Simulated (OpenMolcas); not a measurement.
**[SiH3]+ (SMILES [SiH3+]): a chain of runs**

Wanted: the energy (UHF/6-31G), then a single-point energy (CASSCF(2,2)/6-31G), then a single-point energy (CASPT2(2,2)/6-31G), then the energy (SC-NEVPT2(2,2)/6-31G), then a single-point energy (MRCI(2,2)/6-31G) of [SiH3]+. 

Program for the calculation: OpenMolcas 26.06.

## (1) The molecule

[SiH3]+ has 4 atoms, charge +1, and is taken as a singlet. SMILES: `[SiH3+]`. The Si1–H4 distance was set to 2.576 Å, away from the relaxed value. At this shape a bond of the SMILES string is far longer than usual.

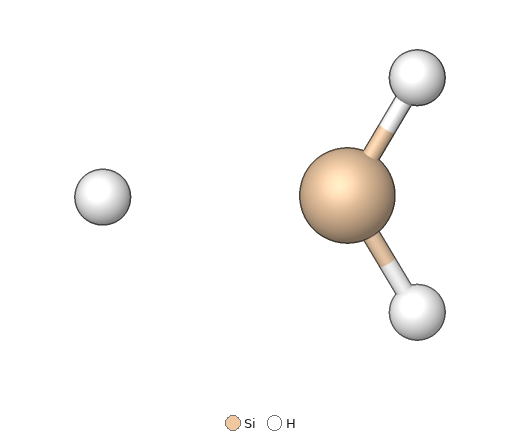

The structure, seen from a chosen angle (silicon light orange, hydrogen white).

## (2) A single-point energy at UHF/6-31G (run 1)

Input file step1.inp:

```
* H3Si Hartree-Fock
&GATEWAY
BasLib=$CurrDir
Coord
4
angstrom
Si       0.426369      -0.593766       0.827313
H        1.113269       0.081634       1.940313
H        0.307969      -2.060966       0.817413
H       -0.568500       0.791700      -1.103100
Basis=6-31G
Group=NoSym
&SEWARD
&SCF
UHF
Charge=1
Scramble=0.25
PrOrbitals=1 1
```

The basis set 6-31G is read from a file made from the Basis Set Exchange's data (not shown).

Command:

```sh
$ export MOLCAS_MEM=1860
$ pymolcas step1.inp > step1.log
```

What it wrote:

```text
--- Start Module: gateway ---
[...]
--- Stop Module: gateway /rc=_RC_ALL_IS_WELL_ ---
--- Start Module: seward ---
[...]
      Basis functions           19
--- Stop Module: seward /rc=_RC_ALL_IS_WELL_ ---
--- Start Module: scf ---
[...]
       Convergence after  41 Iterations
[...]
::    Total SCF energy                               -290.1888448807
[...]
      Total spin, S                                     0.5048455088
[...]
      Total electronic charge=   16.000000
      Total            charge=    1.000000
[...]
      Dipole Moment (debye):
      Origin of the operator (angstrom)=    0.4125   -0.5745    0.8004
                   X= -2.3238E-02               Y=  3.2371E-02               Z= -4.5086E-02           Total=  6.0171E-02
      Center of Charge (angstrom)
[...]
--- Stop Module: scf /rc=_RC_ALL_IS_WELL_ ---
[...]
```

Wall time 2.3 s (1 thread of Arm Neoverse V1, shared host); peak memory 0.37 GiB.

## (3) The energy at CASSCF(2,2)/6-31G (run 2)

Input file step2.input:

```
* H3Si CASSCF
&GATEWAY
BASLIB=$CurrDir
COORD
4
angstrom
Si       0.426369      -0.593766       0.827313
H        1.113269       0.081634       1.940313
H        0.307969      -2.060966       0.817413
H       -0.568500       0.791700      -1.103100
BASIS=6-31G
GROUP=NoSym
&SEWARD
&RASSCF
FILEORB=$CurrDir/step1.UnaOrb
SPIN=1
NACTEL=2 0 0
INACTIVE=7
RAS2=2
ORBLISTING=Nothing
ORBAPPEAR=Compact
```

The basis set 6-31G is read from a file made from the Basis Set Exchange's data (not shown).

Command:

```sh
$ export MOLCAS_MEM=1860
$ pymolcas step2.input > step2.log
```

What it wrote:

```text
--- Start Module: gateway ---
[...]
--- Stop Module: gateway /rc=_RC_ALL_IS_WELL_ ---
--- Start Module: seward ---
[...]
      Basis functions           19
--- Stop Module: seward /rc=_RC_ALL_IS_WELL_ ---
--- Start Module: rasscf ---
[...]
      Number of active orbitals                  2
[...]
      Spin quantum number                      0.0
[...]
      Active orbitals                            2
[...]
      Number of CSFs                             3
[...]
      Number of root(s) required                 1
[...]
      Convergence after  8 iterations
[...]
      printout of CI-coefficients larger than  0.05 for root  1
      energy=    -290.209843
      conf/sym  11     Coeff  Weight
             1  20  -0.92699 0.85931
             3  02   0.37508 0.14069
      Natural orbitals and occupation numbers for root  1
      sym 1:   1.718623   0.281377
      ************************************************************************************************************************
      *                                                    Final results                                                     *
[...]
::    RASSCF root number  1 Total energy:   -290.20984337
[...]
      Total electronic charge=   16.000000
      Total            charge=    1.000000
[...]
      Dipole Moment (debye):
      Origin of the operator (angstrom)=    0.4125   -0.5745    0.8004
                   X= -5.0549E-02               Y=  7.0418E-02               Z= -9.8083E-02           Total=  1.3090E-01
      Center of Charge (angstrom)
[...]
--- Stop Module: rasscf /rc=_RC_ALL_IS_WELL_ ---
[...]
```

It took 1.6 s on 1 thread of Arm Neoverse V1, shared host; peak memory 0.37 GiB.

## (4) The energy at CASPT2(2,2)/6-31G (run 3)

Input file step3.inp:

```
* H3Si CASPT2

&GATEWAY
  BASLIB=$CurrDir
  COORD
  4
  angstrom
  Si       0.426369      -0.593766       0.827313
  H        1.113269       0.081634       1.940313
  H        0.307969      -2.060966       0.817413
  H       -0.568500       0.791700      -1.103100
  BASIS=6-31G
  GROUP=NoSym

&SEWARD

&RASSCF
  FILEORB=$CurrDir/step2.RasOrb
  SPIN=1
  NACTEL=2 0 0
  INACTIVE=7
  RAS2=2
  ORBLISTING=Nothing
  ORBAPPEAR=Compact

&CASPT2
  IMAGINARY=0.1
  FROZEN=5
```

The basis set 6-31G is read from a file made from the Basis Set Exchange's data (not shown).

Command:

```sh
$ export MOLCAS_MEM=1860
$ pymolcas step3.inp > step3.log
```

What it wrote:

```text
--- Start Module: gateway ---
[...]
--- Stop Module: gateway /rc=_RC_ALL_IS_WELL_ ---
[...]
      Basis functions           19
[...]
--- Start Module: rasscf ---
[...]
      Number of active orbitals                  2
[...]
      Spin quantum number                      0.0
[...]
      Active orbitals                            2
[...]
      Number of CSFs                             3
[...]
      Number of root(s) required                 1
[...]
      Convergence after  4 iterations
[...]
      printout of CI-coefficients larger than  0.05 for root  1
      energy=    -290.209843
      conf/sym  11     Coeff  Weight
             1  20  -0.92699 0.85931
             3  02   0.37508 0.14069
      Natural orbitals and occupation numbers for root  1
      sym 1:   1.718623   0.281377
      ************************************************************************************************************************
      *                                                    Final results                                                     *
[...]
::    RASSCF root number  1 Total energy:   -290.20984337
[...]
      Total electronic charge=   16.000000
      Total            charge=    1.000000
[...]
      Dipole Moment (debye):
      Origin of the operator (angstrom)=    0.4125   -0.5745    0.8004
                   X= -5.0555E-02               Y=  7.0427E-02               Z= -9.8096E-02           Total=  1.3091E-01
      Center of Charge (angstrom)
[...]
--- Stop Module: rasscf /rc=_RC_ALL_IS_WELL_ ---
--- Start Module: caspt2 ---
[...]
 ###    WARNING: User changed nr of frozen orbitals.                         ###
 ###############################################################################
[...]
      E2 (Variational):          -0.0348834265
      Total energy:            -290.2447267968
[...]
      Reference weight:           0.98182
[...]
::    CASPT2 Root  1     Total energy:   -290.24472680
[...]
--- Stop Module: caspt2 /rc=_RC_ALL_IS_WELL_ ---
[...]
```

Wall time 1.6 s (1 thread of Arm Neoverse V1, shared host); peak memory 0.37 GiB.

## (5) A single-point energy at SC-NEVPT2(2,2)/6-31G (run 4)

Input file step4.input:

```
&gateway
 baslib=$CurrDir
 coord
 4
 angstrom
 Si       0.426369      -0.593766       0.827313
 H        1.113269       0.081634       1.940313
 H        0.307969      -2.060966       0.817413
 H       -0.568500       0.791700      -1.103100
 basis=6-31G
 group=NoSym

&seward

&rasscf
 fileorb=$CurrDir/step2.RasOrb
 spin=1
 nactel=2 0 0
 inactive=7
 ras2=2
 orblisting=Nothing
 orbappear=Compact

&caspt2
 sc-nevpt2
 frozen=5
```

The basis set 6-31G is read from a file made from the Basis Set Exchange's data (not shown).

Command:

```sh
$ export MOLCAS_MEM=1860
$ pymolcas step4.input > step4.log
```

What it wrote:

```text
--- Start Module: gateway ---
[...]
--- Stop Module: gateway /rc=_RC_ALL_IS_WELL_ ---
[...]
      Basis functions           19
[...]
--- Start Module: rasscf ---
[...]
      Number of active orbitals                  2
[...]
      Spin quantum number                      0.0
[...]
      Active orbitals                            2
[...]
      Number of CSFs                             3
[...]
      Number of root(s) required                 1
[...]
      Convergence after  4 iterations
[...]
      printout of CI-coefficients larger than  0.05 for root  1
      energy=    -290.209843
      conf/sym  11     Coeff  Weight
             1  20  -0.92699 0.85931
             3  02   0.37508 0.14069
      Natural orbitals and occupation numbers for root  1
      sym 1:   1.718623   0.281377
      ************************************************************************************************************************
      *                                                    Final results                                                     *
[...]
::    RASSCF root number  1 Total energy:   -290.20984337
[...]
      Total electronic charge=   16.000000
      Total            charge=    1.000000
[...]
      Dipole Moment (debye):
      Origin of the operator (angstrom)=    0.4125   -0.5745    0.8004
                   X= -5.0555E-02               Y=  7.0427E-02               Z= -9.8096E-02           Total=  1.3091E-01
      Center of Charge (angstrom)
[...]
--- Stop Module: rasscf /rc=_RC_ALL_IS_WELL_ ---
--- Start Module: caspt2 ---
[...]
 ###    WARNING: User changed nr of frozen orbitals.                         ###
 ###############################################################################
[...]
      E2 (Variational):          -0.0341793665
[...]
      E2 (Variational):          -0.0341711002
      Total energy:            -290.2440144706
[...]
      Reference weight:           0.98261
[...]
::    SC-NEVPT2 Root  1     Total energy:   -290.24401447
[...]
--- Stop Module: caspt2 /rc=_RC_ALL_IS_WELL_ ---
[...]
```

It took 1.7 s on 1 thread of Arm Neoverse V1, shared host; peak memory 0.37 GiB.

## (6) A single-point energy at MRCI(2,2)/6-31G (run 5)

Input file step5.input:

```
* H3Si MRCI
&GATEWAY
BasLib=$CurrDir
Coord
4
angstrom
Si       0.426369      -0.593766       0.827313
H        1.113269       0.081634       1.940313
H        0.307969      -2.060966       0.817413
H       -0.568500       0.791700      -1.103100
Basis=6-31G
Group=NoSym
&SEWARD
&RASSCF
FileOrb=$CurrDir/step2.RasOrb
Spin=1
Nactel=2 0 0
Inactive=7
Ras2=2
OrbListing=Nothing
OrbAppear=Compact
&MOTRA
LumOrb
Frozen=5
&GUGA
Electrons=6
Spin=1
Inactive=2
Active=2
CIAll=1
&MRCI
SDCI
```

The basis set 6-31G is read from a file made from the Basis Set Exchange's data (not shown).

Command:

```sh
$ export MOLCAS_MEM=1860
$ pymolcas step5.input > step5.log
```

What it wrote:

```text
--- Start Module: gateway ---
[...]
--- Stop Module: gateway /rc=_RC_ALL_IS_WELL_ ---
[...]
      Basis functions           19
[...]
      Number of active orbitals                  2
[...]
      Spin quantum number                      0.0
[...]
      Active orbitals                            2
[...]
      Number of CSFs                             3
[...]
      Number of root(s) required                 1
[...]
      Convergence after  4 iterations
[...]
      printout of CI-coefficients larger than  0.05 for root  1
      energy=    -290.209843
      conf/sym  11     Coeff  Weight
             1  20  -0.92699 0.85931
             3  02   0.37508 0.14069
      Natural orbitals and occupation numbers for root  1
      sym 1:   1.718623   0.281377
      ************************************************************************************************************************
      *                                                    Final results                                                     *
[...]
::    RASSCF root number  1 Total energy:   -290.20984337
[...]
      Dipole Moment (debye):
      Origin of the operator (angstrom)=    0.4125   -0.5745    0.8004
                   X= -5.0555E-02               Y=  7.0427E-02               Z= -9.8096E-02           Total=  1.3091E-01
      Center of Charge (angstrom)
[...]
      *** WARNING: Default frozen orbitals is overwritten by user input.
      *** Default values:   2
[...]
--- Start Module: guga ---
[...]
--- Stop Module: guga /rc=_RC_ALL_IS_WELL_ ---
--- Start Module: mrci ---
[...]
       (But an ACPF correction will be computed)
       USE THE DEFAULT ACPF G-VALUE GFAC=  0.33333333333333331
[...]
                      CI ENERGY:  -290.25847189
[...]
                ACPF CORRECTION:    -0.00124737
[...]
      Total electronic charge=   16.000000
      Total            charge=    1.000000
[...]
     ACPF CORRECTION:     -0.00124737
[...]
  CI State   1     Total energy:   -290.25847189     QDav:     -0.00189536     QACPF:     -0.00124737
[...]
--- Stop Module: mrci /rc=_RC_ALL_IS_WELL_ ---
[...]
```

Run time: 1.7 s. Hardware: 1 thread of Arm Neoverse V1, shared host; peak memory 0.37 GiB.

## (7) What came out

| quantity | value |
| --- | --- |
| run 1, UHF/6-31G: total energy | -290.18884 Eh |
| run 1, UHF/6-31G: HOMO energy | -17.65 eV |
| run 1, UHF/6-31G: LUMO energy | -7.15 eV |
| run 1, UHF/6-31G: HOMO–LUMO gap | 10.51 eV |
| run 1, UHF/6-31G: ⟨S²⟩ | 0.760 |
| run 2, CASSCF(2,2)/6-31G: total energy | -290.20984 Eh |
| run 3, CASPT2(2,2)/6-31G: total energy | -290.24473 Eh |
| run 4, SC-NEVPT2(2,2)/6-31G: total energy | -290.24401 Eh |
| run 5, MRCI(2,2)/6-31G: total energy | -290.25847 Eh |

**Reading.** ⟨S²⟩ (run 1, UHF/6-31G) is 0.76 where a pure singlet has 0.00: the reference is spin-contaminated.
